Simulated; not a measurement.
# Layer-resolved density of states of S/Mo(110)

The density of states of S/Mo(110), projected onto the atoms of each layer (PBEsol, 6 × 6 k-points in the plane). Symbols along the top name the layers, the dashed line is the Fermi level. The brightest or darkest 1 % of values share one colour.

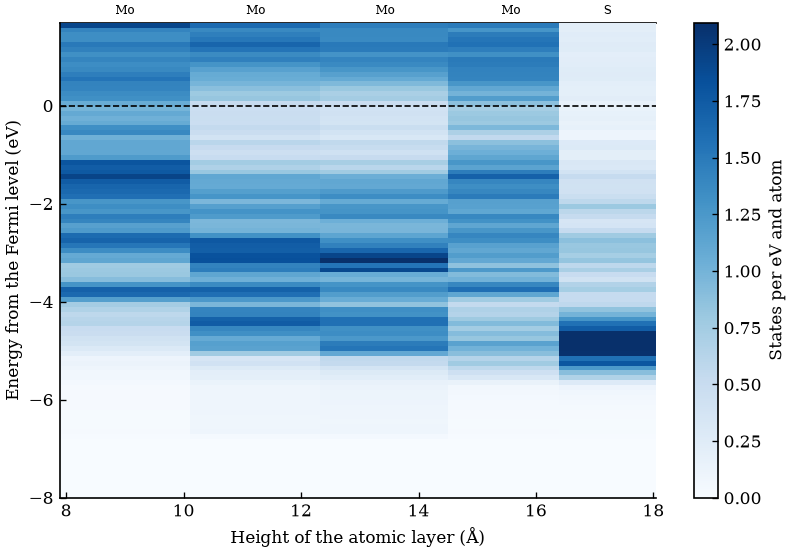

The filled S states in this window gather around −4.9 eV: 56 % of them lie within 0.75 eV of it. Within 1 eV of the Fermi level the Mo layer at 9.0 Å has the most states, 1.25 per eV and atom, and the S layer at 17.2 Å (one atom a cell, where full layers have four) the fewest, 0.20. There is one S atom to 28.1 Å² of surface. S sits on the upper face alone. The lower face is bare. Only some of the empty bands were computed, so the map stops below the last of them and may lack states near its top.

Cost of the run (relaxation of atoms and DOS, PBEsol, Mo16S, 17 atoms, k-mesh 6×6×1, cutoff 420 eV): 4.7 min of wall time on 4 threads of Arm Neoverse V2, shared host.
